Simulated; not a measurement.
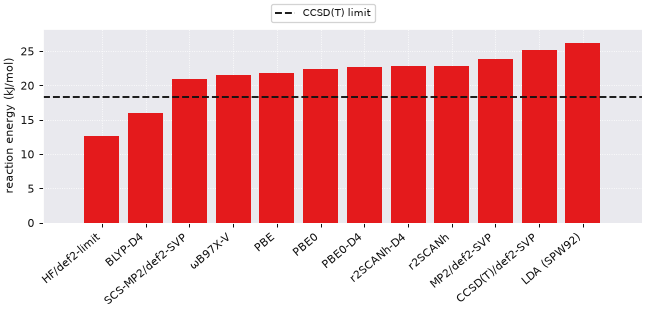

Electronic reaction energy of SiPNH₅F (N[SiH](F)P) + BPH₄S (PBS) → BP₂H₅S (PBSP) + SiNH₄F (N[SiH2]F) (SMILES in brackets) at several levels (functionals in def2-TZVPP unless a basis is named), isolated molecules at PBE0-D4 triple-zeta geometries, minima by their frequencies, no zero-point or thermal terms. The line is frozen-core CCSD(T) at the basis limit (MP2 extrapolated from triple and quadruple zeta, plus CCSD(T) less MP2 in a smaller set). No dispersion term is added to PBE, PBE0 and r2SCANh. The distance of SCS-MP2/def2-SVP, MP2/def2-SVP and CCSD(T)/def2-SVP to the limit includes basis error.

> What do zero-point energy and temperature add?

Zero-point change 0.1 kJ/mol; at 298.15 K and 1 bar the CCSD(T) limit plus thermal terms gives an enthalpy of reaction of 18.6 and a free energy of 17.2 kJ/mol (harmonic PBE0-D4 modes, ideal gas).

> Which level comes closest to the line (CCSD(T) limit), and which misses most?

Closest BLYP-D4 (16.0 kJ/mol), against 18.3 kJ/mol; farthest LDA (SPW92) (26.2 kJ/mol).

Caveats: one conformer of each flexible molecule.
